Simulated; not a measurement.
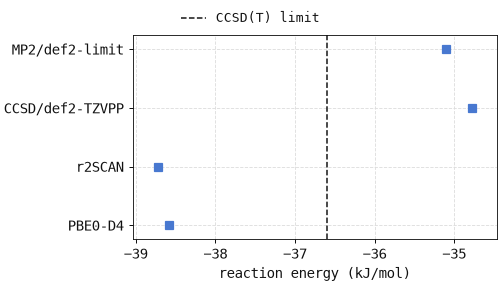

Electronic reaction energy of BF₃ (FB(F)F) + SiH₄O (O[SiH3]) → BSiH₄OF₃ (F[B-](F)(F)[OH+][SiH3]) (SMILES in brackets) at several levels (functionals in def2-TZVPP unless a basis is named), isolated molecules at PBE0-D4 triple-zeta geometries, minima by their frequencies, no zero-point or thermal terms. The line is frozen-core CCSD(T) at the basis limit (MP2 extrapolated from triple and quadruple zeta, plus CCSD(T) less MP2 in a smaller set). No dispersion term is added to r2SCAN. The distance of CCSD/def2-TZVPP to the limit includes basis error.

What range do the values span, the line included?

From −38.7 kJ/mol (r2SCAN) to −34.8 kJ/mol (CCSD/def2-TZVPP).

Give the values.

```csv
level,kJ/mol,less CCSD(T) limit
MP2/def2-limit,−35.1,1.5
CCSD/def2-TZVPP,−34.8,1.8
r2SCAN,−38.7,−2.1
PBE0-D4,−38.6,−2.0
CCSD(T) limit,−36.6,0.0
```
